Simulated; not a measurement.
# Electronic density of states of amorphous (GeTe)₁₆(Sb₂Te₃)₈ by PBE and r²SCAN

Amorphous (GeTe)₁₆(Sb₂Te₃)₈. The cell has 72 atoms. It was melted and quenched with a machine-learned potential, then relaxed with PBE. The same atoms were then run with PBE and r²SCAN, each at the Γ point alone. Each curve has its zero at its own highest filled level.

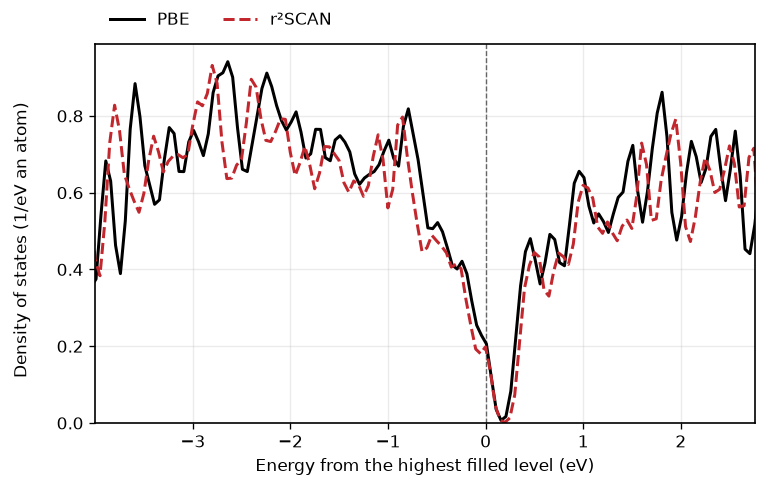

| functional | gap (eV) |
| --- | --- |
| PBE | 0.34 |
| r²SCAN | 0.38 |

From PBE to r²SCAN the gap grows by 0.04 eV, from 0.34 to 0.38 eV. Spin–orbit coupling is left out.

Values given without a source come from calculations.

Measured cost of the runs behind these results (SCF and DOS, Ge2Sb2Te5, 72 atoms, k-mesh 1×1×1), all on 4 threads of Arm Neoverse V2, shared host:

| level | cutoff | wall time |
| --- | --- | --- |
| PBE+D3(BJ) | 420 eV | 47 s |
| r2SCAN+D3(BJ) | 500 eV | 1.8 min |
